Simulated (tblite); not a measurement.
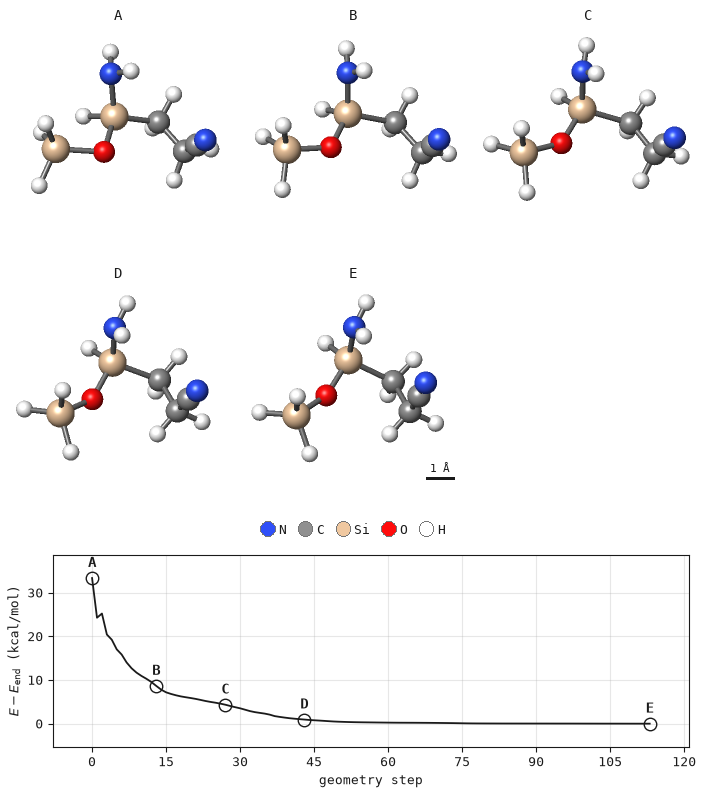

Frames of a relaxation of C$_{3}$H$_{10}$N$_{2}$OSi$_{2}$, marked on the history of the run. Style: ball-and-stick. Shown at a tilt.

Computed with GFN2-xTB geometry optimisation, gas phase in tblite. 

### What happens along the run?

Over 113 geometry steps the energy falls by 33.4 kcal/mol. The largest move after the best rigid fit is that of an H atom, 1.33 Å. By element the largest moves are H 1.33 Å, O 1.10 Å, N 0.76 Å, Si 0.65 Å, C 0.54 Å. Near-neighbour distances that change, for instance: Si–Si 2.731 → 3.162 Å, O–Si 1.739 → 1.621 Å, C–Si 1.827 → 1.917 Å, C–C 1.469 → 1.535 Å. Bond angles that change, for instance: Si–O–Si 104.3° → 154.4°, C–Si–O 115.0° → 104.0°, Si–N–H 108.0° → 118.9°. Among other motions, groups turn about O–Si by about 55°, O–Si by about 45°, C–Si by about 30°. From step 0 to 13: an H atom moves most (0.52 Å), energy −24.7 kcal/mol. From step 13 to 27: an H atom moves most (0.51 Å), energy −4.31 kcal/mol. From step 27 to 43: an H atom moves most (0.58 Å), energy −3.40 kcal/mol. From step 43 to 113: an N atom moves most (0.39 Å), energy −0.95 kcal/mol.

Time and hardware: the GFN2-xTB geometry optimisation behind this (18 atoms in its input) took 0.98 s of wall time on one thread of Arm Neoverse V1, with a peak memory of 0.18 GiB. The host was shared with other jobs.
